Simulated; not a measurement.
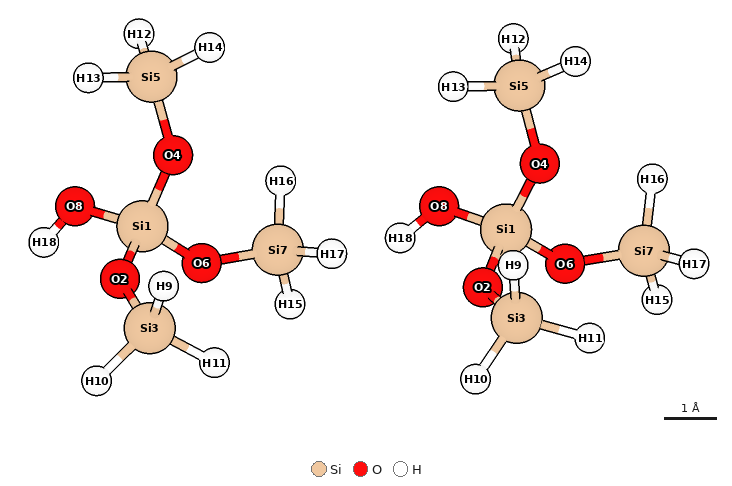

Two geometries of Si$_{4}$H$_{10}$O$_{4}$, drawn at one scale. One is the start of a relaxation, the other its converged end. Style: ball-and-stick. Shown from a free direction.

Level of theory: RKS PBE0-D4/def2-TZVP. Set-up: force threshold 0.005 eV/Å; at most 200 steps.

Question: Which geometry has the lower energy?

Answer: The left one is the relaxed one. It is one of the separated reactants of a reaction. The energy falls by 0.87 kcal/mol in 27 accepted moves (29 points after the start). Largest force component: 1.1 eV/Å at the start, 0.005 eV/Å at the end. The line search rejected the trial steps at points 8, 10 of the run. The atom that moves furthest after the best rigid fit is H11 (0.55 Å). By element the largest moves are H 0.55 Å, O 0.27 Å, Si 0.20 Å. Near-neighbour distances that change, for instance: Si1–O2 1.641 → 1.618 Å, O8–H18 0.974 → 0.957 Å, Si1–O8 1.610 → 1.625 Å, O2–Si3 1.647 → 1.639 Å. Bond angles that change, for instance: Si1–O2–Si3 135.0° → 143.7°, O4–Si1–O8 110.3° → 107.1°, Si1–O4–Si5 140.4° → 142.9°. Groups turn about Si1–O2 by about 25°, Si1–O8 by about 25°. The run took about 50 s of wall time on a shared GPU.

Hardware used: one NVIDIA H100 GPU, with 4 threads of AMD EPYC 7R13. The host and GPU were shared, and the program was a development build.
